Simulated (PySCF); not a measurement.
## NMR shielding calculation, with input and output: C₈H₁₄

System: C₈H₁₄.
Method: GIAO LC-wPBE/pcSseg-1 NMR shielding, non-relativistic, IEF-PCM tetrahydrofuran (PySCF 2.14.0).

The geometry comes from this level: GFN2-xTB. Figures and captions count atoms from 1; the log counts them from 0 in places.

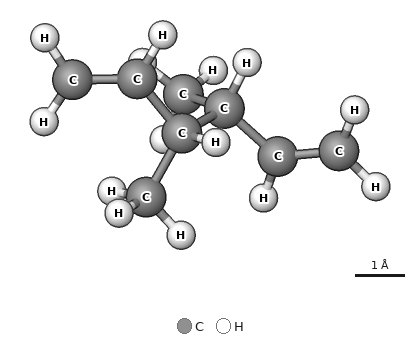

*The input geometry (ball-and-stick view, seen at a tilt).*

Bond lengths as drawn: C–C 1.32 to 1.55 Å and C–H 1.08 to 1.10 Å.

Input
```
{"job": {"xc": "LC-wPBE", "basis": "pcSseg-1", "solvent": "tetrahydrofuran", "grid": 1, "scf": {"conv": 1e-07}, "kind": "nmr", "pop": false}, "charge": 0, "multiplicity": 1}
C      2.996697    -0.661034     0.009077
C      1.923386    -0.118924    -0.535072
C      0.749793     0.395493     0.243597
C      0.285844     1.740252    -0.314124
C     -0.394978    -0.654950     0.269370
C     -0.955216    -0.963969    -1.115201
C     -1.438746    -0.209240     1.252735
C     -2.710301     0.043975     1.005442
H      3.101954    -0.761812     1.077515
H      3.817654    -1.027507    -0.583883
H      1.850144    -0.025988    -1.610677
H      1.063818     0.541663     1.283790
H      1.065938     2.486533    -0.178375
H      0.069388     1.668070    -1.376974
H     -0.610451     2.075935     0.202738
H      0.047215    -1.579240     0.667023
H     -1.718591    -1.735409    -1.039726
H     -1.399439    -0.082072    -1.567725
H     -0.165813    -1.331320    -1.765988
H     -1.062089    -0.086698     2.261869
H     -3.146297    -0.056626     0.026977
H     -3.380323     0.362253     1.786762
```

The first line tells a small driver script what to run in PySCF; the rest is the geometry in Å.

Hardware: 1 CPU thread, shared host.

Launched with:
```bash
OMP_NUM_THREADS=1 python <driver script> task.json out
```

Log
```
final grid: 76048 points
cycle   1  E = -312.9623200295  dE =  1.308e+00  |g| = 2.953e-01  |ddm| = 3.962e+00
cycle   2  E = -312.9891291117  dE = -2.681e-02  |g| = 1.314e-01  |ddm| = 4.274e-01
cycle   3  E = -312.9930583290  dE = -3.929e-03  |g| = 4.878e-02  |ddm| = 1.358e-01
cycle   4  E = -312.9936879831  dE = -6.297e-04  |g| = 1.431e-02  |ddm| = 5.974e-02
cycle   5  E = -312.9937396437  dE = -5.166e-05  |g| = 2.295e-03  |ddm| = 1.473e-02
cycle   6  E = -312.9937419203  dE = -2.277e-06  |g| = 7.020e-04  |ddm| = 4.564e-03
cycle   7  E = -312.9937421036  dE = -1.834e-07  |g| = 2.180e-04  |ddm| = 1.229e-03
cycle   8  E = -312.9937421235  dE = -1.985e-08  |g| = 4.694e-05  |ddm| = 4.282e-04
converged SCF energy = -312.9937421235

GIAO shielding tensors (ppm)
atom      isotropic    diamagn.    paramagn.     s11        s22        s33       span
  0 C       65.393     253.731    -188.338    -53.604     85.068    164.713    218.317
  1 C       31.407     257.331    -225.924   -103.791     42.285    155.726    259.518
  2 C      149.007     248.443     -99.436    135.182    151.059    160.780     25.598
  3 C      177.082     248.341     -71.259    167.105    173.286    190.856     23.752
  4 C      146.386     248.371    -101.985    126.986    150.300    161.873     34.888
  5 C      181.109     248.822     -67.713    174.784    180.764    187.778     12.994
  6 C       33.390     256.415    -223.025    -93.859     37.719    156.311    250.170
  7 C       66.724     254.900    -188.176    -54.714     77.604    177.282    231.995
  8 H       26.099      32.090      -5.991     22.276     24.998     31.023      8.747
  9 H       26.236      28.909      -2.673     23.110     25.045     30.552      7.442
 10 H       25.367      32.698      -7.331     21.819     24.754     29.530      7.711
 11 H       29.536      35.665      -6.129     26.751     27.309     34.548      7.797
 12 H       30.954      30.476       0.478     26.335     28.216     38.310     11.975
 13 H       30.934      32.099      -1.165     26.477     30.089     36.236      9.759
 14 H       30.797      31.977      -1.180     25.252     30.789     36.349     11.097
 15 H       29.581      34.206      -4.626     26.386     27.546     34.810      8.424
 16 H       30.851      31.179      -0.328     26.214     28.052     38.287     12.073
 17 H       30.774      32.950      -2.176     27.067     29.557     35.698      8.631
 18 H       30.676      31.750      -1.074     25.046     30.095     36.887     11.841
 19 H       25.301      32.911      -7.610     22.460     24.651     28.792      6.332
 20 H       26.335      32.435      -6.100     22.645     24.666     31.693      9.048
 21 H       26.131      28.832      -2.701     23.420     25.026     29.947      6.527
```

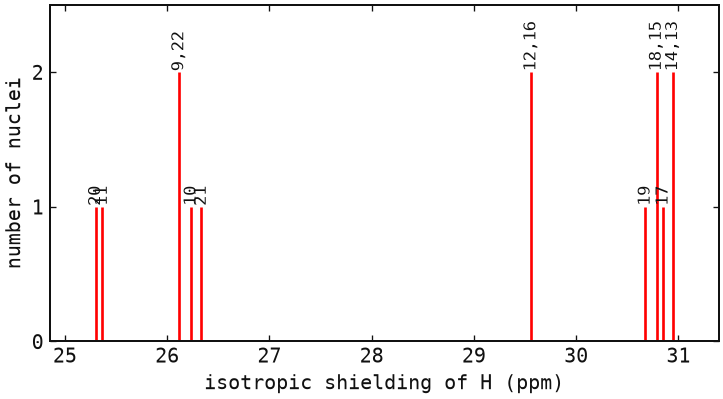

*Isotropic shieldings of the hydrogen nuclei in this fixed geometry, labelled by atom number; shielding grows to the right, so chemical shift grows to the left.*

The least shielded is H20 (25.3 ppm), the most shielded H13 (31.0 ppm).

Results in brief

| quantity | value |
| --- | --- |
| outcome | converged |
| total energy | −312.993742 hartree |
| HOMO | −9.92 eV |
| LUMO | 2.60 eV |
| dipole moment | 0.09 D |
| isotropic shielding, C | 31.4 to 181.1 ppm |
| isotropic shielding, H | 25.3 to 31.0 ppm |
| wall time | 28 s |
| peak memory | 1.3 GiB |

Hardware used: one thread of Arm Neoverse V2. The machine was shared with other jobs.
